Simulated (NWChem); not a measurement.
**C$_{2}$H$_{9}$GaS: single-point calculation (part 1 of 3)**

- system: C$_{2}$H$_{9}$GaS, SMILES [CH3][GaH-]([CH3])[SH2+]
- method: CCSD(T)/6-31G*, RHF (NWChem 7.3.0)

The geometry comes from this level: PBE0-D4/def2-TZVP.

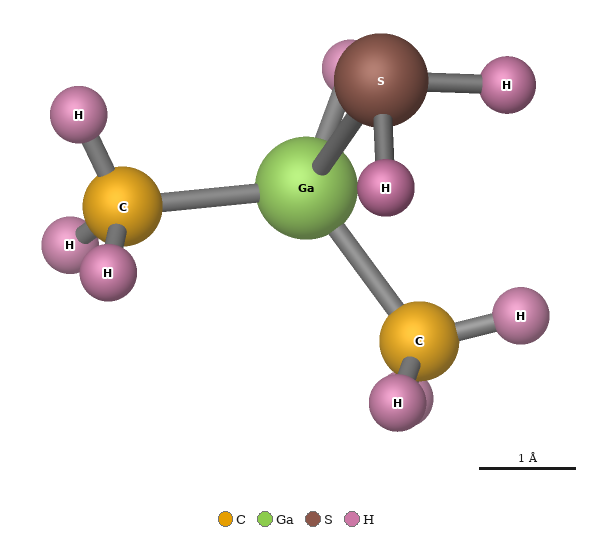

Fig. 1: The input geometry (ball-and-stick view, seen at a tilt). Sticks mark near contacts.

## Input
```
echo
start nw
memory total 2200 mb

geometry units angstrom noautosym nocenter noautoz
 load format xyz nw.xyz
end

basis "ao basis" spherical bse
 * library 6-31G*
end

scf
 thresh 1e-08
 maxiter 80
end

ccsd
 freeze core 16
 maxiter 60
end

task ccsd(t) energy
```

## File nw.xyz
```
13

C     -0.504600     1.600500    -0.566300
Ga    -0.160200    -0.353200    -0.669600
C      1.673200    -1.033300    -0.336100
S     -1.188500    -1.039900     1.686600
H     -1.566700     1.829700    -0.451900
H      0.043600     2.067800     0.256100
H     -0.169400     2.080000    -1.491300
H     -1.187000    -1.260900    -1.465200
H      2.278600    -0.903200    -1.238300
H      2.172000    -0.488300     0.469300
H      1.678400    -2.097800    -0.092300
H     -0.685200    -0.021600     2.404300
H     -2.363600    -0.414400     1.509400
```

Hardware: 1 thread of AMD EPYC (Zen 3), 16 GiB of memory available, shared host.

Command:
```bash
nwchem nw.nw > nw.out
```

## What the program printed
```
============================== echo of input deck ==============================
echo
start nw
memory total 2200 mb

geometry units angstrom noautosym nocenter noautoz
 load format xyz nw.xyz
end

basis "ao basis" spherical bse
 * library 6-31G*
end

scf
 thresh 1e-08
 maxiter 80
end

ccsd
 freeze core 16
 maxiter 60
end

task ccsd(t) energy
================================================================================

             Northwest Computational Chemistry Package (NWChem) 7.3.0
             --------------------------------------------------------

           Job information
           ---------------

    nwchem branch   = 7.3.0
    use scalapack   = T
    input           = nw.nw
    prefix          = nw.
    data base       = ./nw.db
    status          = startup
    nproc           =        1

           Memory information
           ------------------

    heap     =     72089596 doubles =      550.0 Mbytes
    stack    =     72089601 doubles =      550.0 Mbytes
    global   =    144179200 doubles =     1100.0 Mbytes (distinct from heap & stack)
    total    =    288358397 doubles =     2200.0 Mbytes
    verify   = yes
    hardfail = no

           Directory information
           ---------------------

  0 permanent = .
  0 scratch   = .

                                NWChem Input Module
                                -------------------

 Scaling coordinates for geometry "geometry" by  1.889725989
 (inverse scale =  0.529177249)

                             Geometry "geometry" -> ""
                             -------------------------

 Output coordinates in angstroms (scale by  1.889725989 to convert to a.u.)

  No.       Tag          Charge          X              Y              Z
 ---- ---------------- ---------- -------------- -------------- --------------
    1 C                    6.0000    -0.50460000     1.60050000    -0.56630000
    2 Ga                  31.0000    -0.16020000    -0.35320000    -0.66960000
    3 C                    6.0000     1.67320000    -1.03330000    -0.33610000
    4 S                   16.0000    -1.18850000    -1.03990000     1.68660000
    5 H                    1.0000    -1.56670000     1.82970000    -0.45190000
    6 H                    1.0000     0.04360000     2.06780000     0.25610000
    7 H                    1.0000    -0.16940000     2.08000000    -1.49130000
    8 H                    1.0000    -1.18700000    -1.26090000    -1.46520000
    9 H                    1.0000     2.27860000    -0.90320000    -1.23830000
   10 H                    1.0000     2.17200000    -0.48830000     0.46930000
   11 H                    1.0000     1.67840000    -2.09780000    -0.09230000
   12 H                    1.0000    -0.68520000    -0.02160000     2.40430000
   13 H                    1.0000    -2.36360000    -0.41440000     1.50940000

      Atomic Mass
      -----------

      C                 12.000000
      Ga                68.925700
      S                 31.972070
      H                  1.007825

 Effective nuclear repulsion energy (a.u.)     353.3308625652

            Nuclear Dipole moment (a.u.)
            ----------------------------
        X                 Y               Z
 ---------------- ---------------- ----------------
   -31.6905158559   -44.2065490235     1.3486974380

            XYZ format geometry
            -------------------
    13
 geometry
 C                    -0.50460000     1.60050000    -0.56630000
 Ga                   -0.16020000    -0.35320000    -0.66960000
 C                     1.67320000    -1.03330000    -0.33610000
 S                    -1.18850000    -1.03990000     1.68660000
 H                    -1.56670000     1.82970000    -0.45190000
 H                     0.04360000     2.06780000     0.25610000
 H                    -0.16940000     2.08000000    -1.49130000
 H                    -1.18700000    -1.26090000    -1.46520000
 H                     2.27860000    -0.90320000    -1.23830000
 H                     2.17200000    -0.48830000     0.46930000
 H                     1.67840000    -2.09780000    -0.09230000
 H                    -0.68520000    -0.02160000     2.40430000
 H                    -2.36360000    -0.41440000     1.50940000

 ==============================================================================
                                internuclear distances
 ------------------------------------------------------------------------------
       center one      |      center two      | atomic units |  angstroms
 ------------------------------------------------------------------------------
    2 Ga               |   1 C                |     3.75396  |     1.98651
    3 C                |   2 Ga               |     3.74867  |     1.98371
    5 H                |   1 C                |     2.06463  |     1.09255
    6 H                |   1 C                |     2.06598  |     1.09327
    7 H                |   1 C                |     2.06828  |     1.09449
    8 H                |   2 Ga               |     2.99461  |     1.58468
    9 H                |   3 C                |     2.06785  |     1.09426
   10 H                |   3 C                |     2.06534  |     1.09293
   11 H                |   3 C                |     2.06372  |     1.09207
   12 H                |   4 S                |     2.53909  |     1.34363
   13 H                |   4 S                |     2.53780  |     1.34295
 ------------------------------------------------------------------------------
                         number of included internuclear distances:         11
 ==============================================================================

 ==============================================================================
                                 internuclear angles
 ------------------------------------------------------------------------------
        center 1       |       center 2       |       center 3       |  degrees
 ------------------------------------------------------------------------------
    2 Ga               |   1 C                |   5 H                |   112.35
    2 Ga               |   1 C                |   6 H                |   111.87
    2 Ga               |   1 C                |   7 H                |   109.50
    5 H                |   1 C                |   6 H                |   108.60
    5 H                |   1 C                |   7 H                |   107.12
    6 H                |   1 C                |   7 H                |   107.15
    1 C                |   2 Ga               |   3 C                |   119.25
    1 C                |   2 Ga               |   8 H                |   118.50
    3 C                |   2 Ga               |   8 H                |   119.14
    2 Ga               |   3 C                |   9 H                |   109.39
    2 Ga               |   3 C                |  10 H                |   112.01
    2 Ga               |   3 C                |  11 H                |   112.09
    9 H                |   3 C                |  10 H                |   107.21
    9 H                |   3 C                |  11 H                |   107.30
   10 H                |   3 C                |  11 H                |   108.63
   12 H                |   4 S                |  13 H                |    92.59
 ------------------------------------------------------------------------------
                            number of included internuclear angles:         16
 ==============================================================================

 Summary of "ao basis" -> "" (spherical)
 ------------------------------------------------------------------------------
       Tag                 Description            Shells   Functions and Types
 ---------------- ------------------------------  ------  ---------------------
 *                           6-31G*                   on all atoms

                      Basis "ao basis" -> "ao basis" (spherical)
                      -----
  [basis functions not shown]

 Summary of "ao basis" -> "ao basis" (spherical)
 ------------------------------------------------------------------------------
       Tag                 Description            Shells   Functions and Types
 ---------------- ------------------------------  ------  ---------------------
 C                           6-31G*                  6       14   3s2p1d
 Ga                          6-31G*                 12       32   5s4p3d
 S                           6-31G*                  8       18   4s3p1d
 H                           6-31G*                  2        2   2s

                                 NWChem SCF Module
                                 -----------------

  ao basis        = "ao basis"
  functions       =    96
  atoms           =    13
  closed shells   =    34
  open shells     =     0
  charge          =   0.00
  wavefunction    = RHF
  input vectors   = atomic
  output vectors  = ./nw.movecs
  use symmetry    = F
  symmetry adapt  = F

 Summary of "ao basis" -> "ao basis" (spherical)
 ------------------------------------------------------------------------------
       Tag                 Description            Shells   Functions and Types
 ---------------- ------------------------------  ------  ---------------------
 C                           6-31G*                  6       14   3s2p1d
 Ga                          6-31G*                 12       32   5s4p3d
 S                           6-31G*                  8       18   4s3p1d
 H                           6-31G*                  2        2   2s

 Forming initial guess at       0.1s

      Superposition of Atomic Density Guess
      -------------------------------------

 Sum of atomic energies:       -2400.20568019

      Non-variational initial energy
      ------------------------------

 Total energy =   -2401.999353
 1-e energy   =   -4042.534863
 2-e energy   =    1287.204647
 HOMO         =      -0.316791
 LUMO         =       0.053706

 Starting SCF solution at       1.0s

 ----------------------------------------------
         Quadratically convergent ROHF

 Convergence threshold     :          1.000E-08
 Maximum no. of iterations :           80
 Final Fock-matrix accuracy:          1.000E-10
 ----------------------------------------------

              iter       energy          gnorm     gmax       time
             ----- ------------------- --------- --------- --------
                 1    -2401.3616178801  8.21D-01  2.18D-01      2.9
                 2    -2401.4212042949  2.89D-01  6.56D-02      4.8
                 3    -2401.4283441520  2.22D-02  5.26D-03      9.2
                 4    -2401.4283890312  4.23D-04  8.04D-05     15.3
                 5    -2401.4283890578  6.03D-08  2.01D-08     27.7
                 6    -2401.4283890578  8.15D-10  1.50D-10     34.6

       Final RHF  results
       ------------------

         Total SCF energy =  -2401.428389057789
      One-electron energy =  -4047.058181747568
      Two-electron energy =   1292.298930124609
 Nuclear repulsion energy =    353.330862565170

        Time for solution =     33.6s

             Final eigenvalues
             -----------------
```

Run time: the NWChem run behind this (13 atoms in its input) needed 4.1 min (wall time) on one thread of AMD EPYC 7R13 (Zen 3). The machine was shared, so the time is rough.
